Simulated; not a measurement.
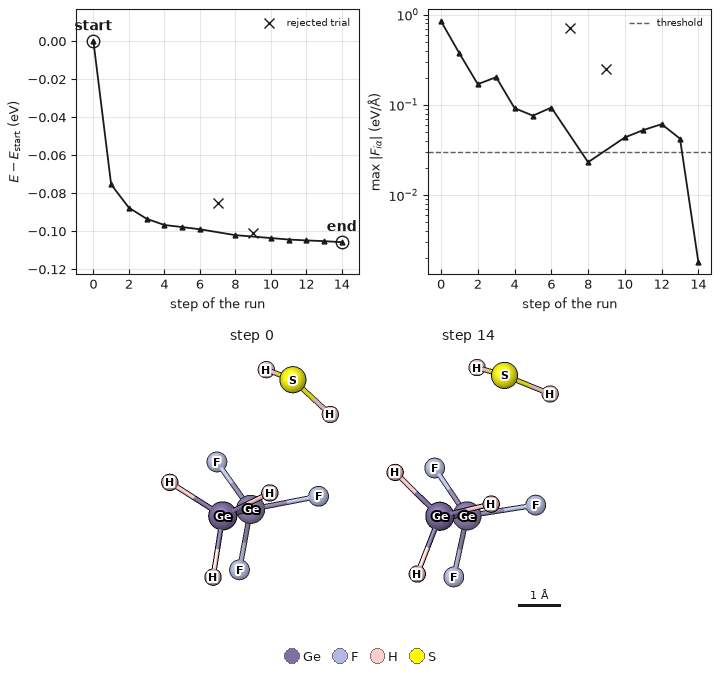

First and last geometry of a relaxation of Ge2H5SF3, with the history of the run. A ball-and-stick model, seen from a free direction.

The run was meant to prepare an end point of a later path (reaction) calculation, from a guessed geometry; whether the relaxed structure still is that end point isn't judged here.

All numbers below come from RHF/def2-SVP.

The input:
```yaml
crystal:
  periodic: [false, false, false]
  atoms:
    - { symbol: Ge, position_ang: [-0.173774, 0.034202, -0.00343] }
    - { symbol: F, position_ang: [-0.21715, -0.097462, 1.690507] }
    - { symbol: F, position_ang: [1.486794, -0.12232, -0.380578] }
    - { symbol: Ge, position_ang: [-1.364297, 1.931588, -0.973925] }
    - { symbol: H, position_ang: [-2.636859, 1.368269, -1.60485] }
    - { symbol: H, position_ang: [-1.684951, 2.899241, 0.15677] }
    - { symbol: H, position_ang: [-0.449397, 2.556123, -2.02112] }
    - { symbol: F, position_ang: [-0.819656, -1.459818, -0.525023] }
    - { symbol: S, position_ang: [1.501939, 2.570808, 1.638793] }
    - { symbol: H, position_ang: [2.484734, 1.770602, 1.221345] }
    - { symbol: H, position_ang: [0.893516, 1.586667, 2.370011] }
basis:
  gaussian: { orbitals: def2-SVP }
hamiltonian:
  xc: hf
relax:
  f_tol: 0.03
  max_steps: 50
```

Run as
```bash
dft run input.yaml --threads 4 --pin off --max-ram 5120MiB --backend cpu --events-out ev --progress --plain --runs-dir out
```

> Read the history and describe the run.

It converged. The atom that moves furthest after the best rigid fit is H11 (0.51 Å). By element the largest moves are H 0.51 Å, F 0.22 Å, S 0.17 Å, Ge 0.16 Å. Near-neighbour distances that change, for instance: Ge1–S9 3.455 → 3.699 Å, S9–H11 1.369 → 1.335 Å, Ge1–F2 1.700 → 1.710 Å. After 12 accepted moves (14 points after the start) the energy has fallen by 0.106 eV. Largest force component: 0.85 eV/Å at the start, 0.0018 eV/Å at the end. The line search rejected the trial steps at points 7, 9 of the run, counted from 0. The forces were under the threshold at step 8 (counted from 0), but the run went on from there.

Limits of the set-up: Hartree-Fock leaves out electron correlation.

Cost: the run behind this (11 atoms in its input) took 30 s of wall time on 4 threads of Arm Neoverse V2, with a peak memory of 0.52 GiB. The host was shared, so the time is rough. The program was a development build.
